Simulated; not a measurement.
# Sr₆BiZr₈O₂₄: single-point calculation (part 1 of 2)

Sr₆BiZr₈O₂₄ (defect cell, 39 atoms in the cell), computed with DFT, HSE06, PAW, plane waves (unnamed code).

Figures and captions count atoms from 1; the log counts them from 0 in places.

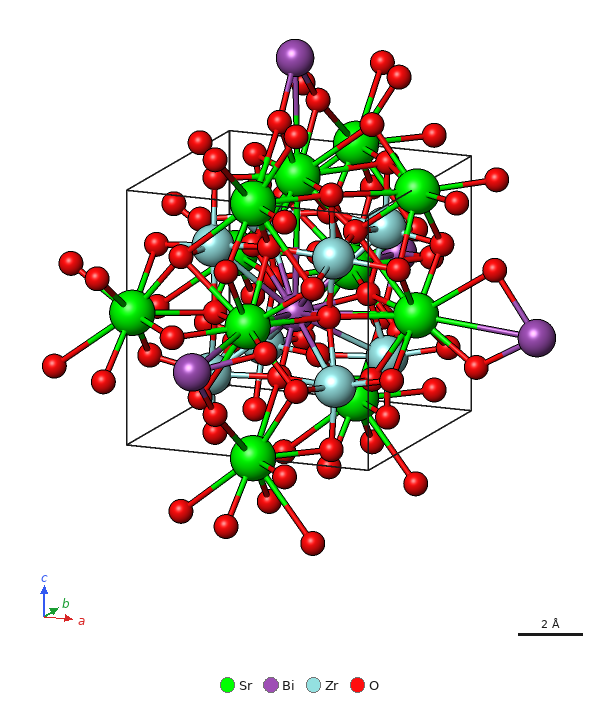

*The structure as given in the input (ball-and-stick view of the cell of the calculation, seen slightly off an axis; bonded neighbours outside the cell are drawn too).*

## Input
```yaml
crystal:
  lattice:
    - [8.260000, 0.000000, 0.000000]
    - [0.000000, 8.260000, 0.000000]
    - [0.000000, 0.000000, 8.260000]
  atoms:
    - { symbol: Sr, position: [0.022664, 0.001949, 0.520668] }
    - { symbol: Sr, position: [0.988701, 0.499831, 0.976614] }
    - { symbol: Sr, position: [0.983700, 0.500768, 0.490006] }
    - { symbol: Sr, position: [0.523208, 0.999849, 0.000432] }
    - { symbol: Sr, position: [0.500643, 0.000347, 0.515072] }
    - { symbol: Sr, position: [0.493971, 0.500627, 0.988997] }
    - { symbol: Bi, position: [0.482822, 0.502505, 0.449804], spin: 1 }
    - { symbol: Zr, position: [0.242843, 0.243211, 0.246502] }
    - { symbol: Zr, position: [0.252482, 0.246427, 0.750818] }
    - { symbol: Zr, position: [0.242512, 0.758638, 0.246203] }
    - { symbol: Zr, position: [0.252264, 0.754405, 0.751288] }
    - { symbol: Zr, position: [0.756114, 0.248736, 0.246988] }
    - { symbol: Zr, position: [0.748935, 0.250588, 0.749906] }
    - { symbol: Zr, position: [0.756508, 0.753131, 0.246427] }
    - { symbol: Zr, position: [0.749364, 0.750888, 0.750546] }
    - { symbol: O, position: [0.234978, 0.305847, 0.001056] }
    - { symbol: O, position: [0.276849, 0.210450, 0.498609] }
    - { symbol: O, position: [0.234597, 0.694902, 0.001392] }
    - { symbol: O, position: [0.278545, 0.788207, 0.498543] }
    - { symbol: O, position: [0.749335, 0.227473, 0.003002] }
    - { symbol: O, position: [0.705154, 0.306239, 0.501052] }
    - { symbol: O, position: [0.749741, 0.773302, 0.002691] }
    - { symbol: O, position: [0.703259, 0.694280, 0.501003] }
    - { symbol: O, position: [0.999628, 0.226468, 0.299737] }
    - { symbol: O, position: [0.000767, 0.288818, 0.720223] }
    - { symbol: O, position: [0.999528, 0.775531, 0.300408] }
    - { symbol: O, position: [0.000829, 0.711994, 0.720115] }
    - { symbol: O, position: [0.498503, 0.313795, 0.243184] }
    - { symbol: O, position: [0.500429, 0.210343, 0.778723] }
    - { symbol: O, position: [0.498426, 0.689277, 0.242139] }
    - { symbol: O, position: [0.500451, 0.790685, 0.778848] }
    - { symbol: O, position: [0.303764, 0.000678, 0.216823] }
    - { symbol: O, position: [0.224715, 0.000092, 0.761919] }
    - { symbol: O, position: [0.232935, 0.500505, 0.310355] }
    - { symbol: O, position: [0.309353, 0.500199, 0.699302] }
    - { symbol: O, position: [0.700963, 0.000499, 0.279764] }
    - { symbol: O, position: [0.769738, 0.000282, 0.689879] }
    - { symbol: O, position: [0.801450, 0.500776, 0.220344] }
    - { symbol: O, position: [0.732464, 0.500444, 0.794029] }
  symmetry: { detect: false }
kpoints:
  mp_grid: { grid: [1, 1, 1], shift: [0.25, 0.25, 0.25] }
hamiltonian:
  xc: hse06
magnetization:
  spin_polarized: true
scf:
  occupations: { method: fermi_dirac, width: 0.01 }
output:
  forces: true
  eigenvalues: true
  populations: true
  eigenstates: { kpoints: [[0.25, 0.25, 0.25]], e_range: [-6.0, 6.0], localisation: true }
```

Hardware: 8 threads of Intel Xeon, 14 GiB of memory available, shared host.

Command:
```bash
dft run in.yaml --threads 8 --pin off --max-ram 13300MiB --runs-dir r --events-out ev --progress --plain
```

## The program's output
```
Pseudopotentials: kind: paw
Functional definition: HSE06
  parameter a = 0.25
  parameter omega = 0.11/bohr
  exchange = pbe_x - a*pbe_x_sr(omega) + a*exact_x_sr(omega)
  correlation = pbe_c
Crystal: 39 atoms, lattice volume = 563.560 Å³
Basis set: ecut = 420 eV, 11067 PW (Γ), exchange–correlation on 120×120×120 points (8 copies of the dense FFT grid, shifted against one another)
Bands: 197, of which v1, the nominal top of the filled ones, is band 158 counted from 1 (157 counted from 0)
Symmetry: 1 space group operations
k-points: 1
Non-local potential: Sr, projectors of the file, l = 0: 3, l = 1: 2, l = 2: 2
Non-local potential: Bi, projectors of the file, l = 0: 2, l = 1: 2, l = 2: 2, l = 3: 2
Non-local potential: Zr, projectors of the file, l = 0: 3, l = 1: 2, l = 2: 2, l = 3: 2
Non-local potential: O, projectors of the file, l = 0: 2, l = 1: 2, l = 2: 1
PAW form: soft (Blöchl's): semilocal exchange-correlation on the pseudo side does not see the compensation charge
PAW frozen core: Sr, regenerated for the run's functional, and the local potential with it (the file was generated under x = pbe(κ = 0.804, μ = 0.2195149727645171), c = pbe(β = 0.06672455060314922))
PAW frozen core: Bi, regenerated for the run's functional, and the local potential with it (the file was generated under x = pbe(κ = 0.804, μ = 0.2195149727645171), c = pbe(β = 0.06672455060314922))
PAW frozen core: Zr, regenerated for the run's functional, and the local potential with it (the file was generated under x = pbe(κ = 0.804, μ = 0.2195149727645171), c = pbe(β = 0.06672455060314922))
PAW frozen core: O, regenerated for the run's functional, and the local potential with it (the file was generated under x = pbe(κ = 0.804, μ = 0.2195149727645171), c = pbe(β = 0.06672455060314922))
PAW one-centre angular grid: Sr, 110 points (default); XC on 64 Gauss nodes
PAW one-centre angular grid: Bi, 590 points (default); XC on 64 Gauss nodes
PAW one-centre angular grid: Zr, 590 points (default); XC on 64 Gauss nodes
PAW one-centre angular grid: O, 110 points (default); XC on 96 Gauss nodes
Initial density: superposition of atomic densities (chi_scale 0.1, normalization cell, long waves kept (reshape's long-wave potential 0.13 eV rms))
Starting moments: Σ|m| = 1 μB on 1 of 39 sites
Initial wavefunctions: pseudopotential atomic-orbital guess
Functional: x = pbe(κ = 0.804, μ = 0.2195149727645171), c = pbe(β = 0.06672455060314922), warm-up for x = pbe(κ = 0.804, μ = 0.2195149727645171) + 0.25 (exact − pbe) at short range (hse, ω = 0.20786987370883472 Å⁻¹), c = pbe(β = 0.06672455060314922); HSE06 as pw.x's `hse` composes it (authors' and Libxc's form: `xc: wpbeh`)
iter 1 solved again at ethr=8.04e-3 eV; its pass at ethr=1.00e-1 eV (dr2=2.53e1 eV) is discarded
SCF iter   1: F=—  HF=-80818.775311 eV  |F-HF|=—  |Δ(HF+E_count)|=         —  Δρ=2.92e-2 (↑2.66e-2 ↓2.92e-2)  dr2=2.65e1  dr2_m=4.28e-1  M=0.976 μB ∫|m|=0.981 μB  β_m=0.30  ethr=8.04e-3  ⟨swp⟩=9.0  Hψ=2145  notcnv=0
preconditioner: auto → none  [insulator: Δε(μ)=0.088 eV  Ē_g=13.104 eV  σ=0.010 eV  W_gap=0.98  n_scr=146 (ndim 8)  ℏωp=24.2 eV  f_vac=0.017  D(μ)=2.37/eV (n_scr^D=6)]
SCF iter   2: F=—  HF=-80812.866332 eV  |F-HF|=—  |Δ(HF+E_count)|=    5.91e0  Δρ=1.92e-2 (↑1.84e-2 ↓1.92e-2)  dr2=6.65e0  dr2_m=2.27e-1  M=0.930 μB ∫|m|=0.939 μB  β_m=0.30  ethr=8.04e-3  ⟨swp⟩=7.0  Hψ=1115  notcnv=0  defer=2
SCF iter   3: F=—  HF=-80812.258351 eV  |F-HF|=—  |Δ(HF+E_count)|=   6.08e-1  Δρ=1.40e-2 (↑1.09e-2 ↓1.40e-2)  dr2=2.44e0  dr2_m=1.55e-1  M=0.998 μB ∫|m|=1.021 μB  β_m=0.30  ethr=2.11e-3  ⟨swp⟩=8.5  Hψ=1001  notcnv=0
SCF iter   4: F=—  HF=-80812.326373 eV  |F-HF|=—  |Δ(HF+E_count)|=   6.80e-2  Δρ=7.23e-3 (↑6.20e-3 ↓7.23e-3)  dr2=4.82e-1  dr2_m=7.00e-2  M=0.999 μB ∫|m|=1.035 μB  β_m=0.30  ethr=7.74e-4  ⟨swp⟩=8.0  Hψ=1040  notcnv=0  defer=2
SCF iter   5: F=—  HF=-80812.448137 eV  |F-HF|=—  |Δ(HF+E_count)|=   1.22e-1  Δρ=5.50e-3 (↑3.94e-3 ↓5.50e-3)  dr2=2.56e-1  dr2_m=4.97e-2  M=1.000 μB ∫|m|=1.054 μB  β_m=0.30  ethr=1.53e-4  ⟨swp⟩=8.0  Hψ=998  notcnv=0  defer=2
SCF iter   6: F=—  HF=-80812.478933 eV  |F-HF|=—  |Δ(HF+E_count)|=   3.08e-2  Δρ=2.54e-3 (↑2.53e-3 ↓2.54e-3)  dr2=3.45e-2  dr2_m=2.14e-2  M=1.000 μB ∫|m|=1.067 μB  β_m=0.30  ethr=8.12e-5  ⟨swp⟩=7.5  Hψ=900  notcnv=0  defer=2
SCF iter   7: F=—  HF=-80812.490791 eV  |F-HF|=—  |Δ(HF+E_count)|=   1.19e-2  Δρ=1.71e-3 (↑1.67e-3 ↓1.71e-3)  dr2=7.33e-3  dr2_m=1.21e-2  M=1.000 μB ∫|m|=1.082 μB  β_m=0.30  ethr=1.10e-5  ⟨swp⟩=6.5  Hψ=989  notcnv=0  defer=13
SCF iter   8: F=—  HF=-80812.494252 eV  |F-HF|=—  |Δ(HF+E_count)|=   3.46e-3  Δρ=1.25e-3 (↑1.13e-3 ↓1.25e-3)  dr2=1.01e-3  dr2_m=6.94e-3  M=1.000 μB ∫|m|=1.094 μB  β_m=0.30  ethr=2.33e-6  ⟨swp⟩=9.0  Hψ=1062  notcnv=0  defer=2
Mixer restart at iter 8: flushing history
spin-set hold released at iteration 8 (site moments contracting): the magnetisation degrees of freedom join the quasi-Newton model from the next iteration; the mixer history was flushed
SCF iter   9: F=—  HF=-80812.495703 eV  |F-HF|=—  |Δ(HF+E_count)|=   1.45e-3  Δρ=8.96e-4 (↑8.96e-4 ↓8.81e-4)  dr2=3.36e-4  dr2_m=3.94e-3  M=1.000 μB ∫|m|=1.103 μB  β_m=0.63  ethr=3.22e-7  ⟨swp⟩=4.5  Hψ=860  notcnv=0  defer=2
SCF iter  10: F=—  HF=-80812.501215 eV  |F-HF|=—  |Δ(HF+E_count)|=   5.51e-3  Δρ=1.11e-3 (↑6.06e-4 ↓1.11e-3)  dr2=2.11e-2  dr2_m=6.22e-4  M=1.000 μB ∫|m|=1.128 μB  β_m=0.35  ethr=1.07e-7  ⟨swp⟩=7.0  Hψ=1483  notcnv=0  recentre
SCF iter  11: F=—  HF=-80812.497827 eV  |F-HF|=—  |Δ(HF+E_count)|=   3.39e-3  Δρ=3.13e-4 (↑2.15e-4 ↓3.13e-4)  dr2=3.24e-4  dr2_m=3.17e-4  M=1.000 μB ∫|m|=1.129 μB  β_m=0.38  ethr=1.07e-7  ⟨swp⟩=7.0  Hψ=1421  notcnv=0
SCF iter  12: F=—  HF=-80812.497965 eV  |F-HF|=—  |Δ(HF+E_count)|=   1.38e-4  Δρ=1.27e-4 (↑1.27e-4 ↓8.79e-5)  dr2=1.08e-4  dr2_m=4.04e-5  M=1.000 μB ∫|m|=1.137 μB  β_m=0.40  ethr=1.03e-7  ⟨swp⟩=4.0  Hψ=858  notcnv=0
SCF iter  13: F=—  HF=-80812.497973 eV  |F-HF|=—  |Δ(HF+E_count)|=   7.75e-6  Δρ=8.24e-5 (↑5.64e-5 ↓8.24e-5)  dr2=4.29e-5  dr2_m=1.79e-5  M=1.000 μB ∫|m|=1.139 μB  β_m=0.39  ethr=3.41e-8  ⟨swp⟩=3.5  Hψ=835  notcnv=0
SCF iter  14: F=-80812.497969 eV  HF=-80812.497974 eV  |F-HF|=5.29e-6  |Δ(HF+E_count)|=   1.07e-6  Δρ=3.22e-5 (↑2.36e-5 ↓3.22e-5)  dr2=6.94e-6  dr2_m=2.78e-6  M=1.000 μB ∫|m|=1.141 μB  ethr=1.36e-8  ⟨swp⟩=3.0  Hψ=841  notcnv=0
SCF 1 stopped early in 14 iterations: F = -80812.497969 eV  dr2 = 6.94e-6
  greatest PAW one-centre occupation: 0.995 electrons in one spin orbital (limit 2), on the Zr atom at site 13 (counted from 0), in its partial waves of l = 0
Initial density: handed on by an earlier stage of this run
Starting moments: Σ|m| = 1 μB on 1 of 39 sites; this step starts from the density that it was given
Initial wavefunctions: those handed on with the density
Functional: x = pbe(κ = 0.804, μ = 0.2195149727645171) + 0.25 (exact − pbe) at short range (hse, ω = 0.20786987370883472 Å⁻¹), c = pbe(β = 0.06672455060314922); HSE06 as pw.x's `hse` composes it (authors' and Libxc's form: `xc: wpbeh`)
Exchange kernel: α = 0.2500, screened, ω = 0.2079 Å⁻¹, Wigner–Seitz truncation, v(0) = 798.7033 eV·Å³, q-mesh 1×1×1, nearest image of the exchange supercell L = 8.26 Å, pair-density grid 40×40×40, without the augmentation charges, whose exchange is taken in its separable form (sized by the pseudopotential files, 60×60×60 at the most)
Frozen-core exchange: fock
SCF iter   1: F=—  HF=-80846.348013 eV  |F-HF|=—  |Δ(HF+E_count)|=         —  Δρ=5.99e-3 (↑5.58e-3 ↓5.99e-3)  dr2=1.12e0  dr2_m=7.70e-3  M=1.000 μB ∫|m|=1.228 μB  β_m=0.30  ethr=2.20e-8  ⟨swp⟩=13.0  Hψ=2727  notcnv=0
preconditioner: auto → none  [insulator: Δε(μ)=1.014 eV  Ē_g=18.655 eV  σ=0.010 eV  W_gap=1.00  n_scr=146 (ndim 8)  ℏωp=26.5 eV  f_vac=0.040  D(μ)=0.00/eV (n_scr^D=0)]
SCF iter   2: F=—  HF=-80846.216869 eV  |F-HF|=—  |Δ(HF+E_count)|=   1.31e-1  Δρ=3.89e-3 (↑3.49e-3 ↓3.89e-3)  dr2=2.69e-1  dr2_m=8.20e-3  M=1.000 μB ∫|m|=1.247 μB  β_m=0.40  ethr=2.20e-8  ⟨swp⟩=6.0  Hψ=2083  notcnv=0
SCF iter   3: F=—  HF=-80846.175119 eV  |F-HF|=—  |Δ(HF+E_count)|=   4.18e-2  Δρ=2.93e-3 (↑2.80e-3 ↓2.93e-3)  dr2=8.69e-2  dr2_m=3.46e-3  M=1.000 μB ∫|m|=1.263 μB  β_m=0.52  ethr=2.20e-8  ⟨swp⟩=6.0  Hψ=2105  notcnv=0
SCF iter   7: F=—  HF=-80846.145943 eV  |F-HF|=—  |Δ(HF+E_count)|=   2.94e-4  Δρ=1.53e-4 (↑1.24e-4 ↓1.53e-4)  dr2=1.02e-4  dr2_m=7.24e-5  M=1.000 μB ∫|m|=1.278 μB  β_m=0.65  ethr=2.20e-8  ⟨swp⟩=4.5  Hψ=1208  notcnv=0
SCF iter   8: F=—  HF=-80846.145975 eV  |F-HF|=—  |Δ(HF+E_count)|=   3.15e-5  Δρ=9.84e-5 (↑7.07e-5 ↓9.84e-5)  dr2=1.02e-4  dr2_m=1.60e-5  M=1.000 μB ∫|m|=1.279 μB  β_m=0.58  ethr=2.20e-8  ⟨swp⟩=4.0  Hψ=1168  notcnv=0
SCF iter   9: F=-80846.145945 eV  HF=-80846.145961 eV  |F-HF|=1.64e-5  |Δ(HF+E_count)|=   1.31e-5  Δρ=4.26e-5 (↑3.26e-5 ↓4.26e-5)  dr2=1.97e-5  dr2_m=1.96e-6  M=1.000 μB ∫|m|=1.280 μB  ethr=2.20e-8  ⟨swp⟩=4.5  Hψ=896  notcnv=0
SCF 2 stopped early in 9 iterations: F = -80846.145945 eV  dr2 = 1.97e-5
  Residual-converged pass: ⟨swp⟩=4.0  Hψ=1108  notcnv=0  max |occ|·‖R‖ = 5.7e-6 eV (tolerance 6.7e-6 eV)  dr2=1.98e-5  dr2_m=1.98e-6  dr2_onsite=1.62e-6  max |Δocc| = 0.0e0
  greatest PAW one-centre occupation: 0.993 electrons in one spin orbital (limit 2), on the Zr atom at site 13 (counted from 0), in its partial waves of l = 0
hybrid outer 1: dexx = +2.122e-1 eV, tail = 1.43e-4 eV
```

Timing: the HSE06 single point behind this (39 atoms in its input) needed 1.9 min of wall time on 8 threads of Intel Xeon 6975P-C. The machine was shared with other jobs. The unnamed code was a development build.
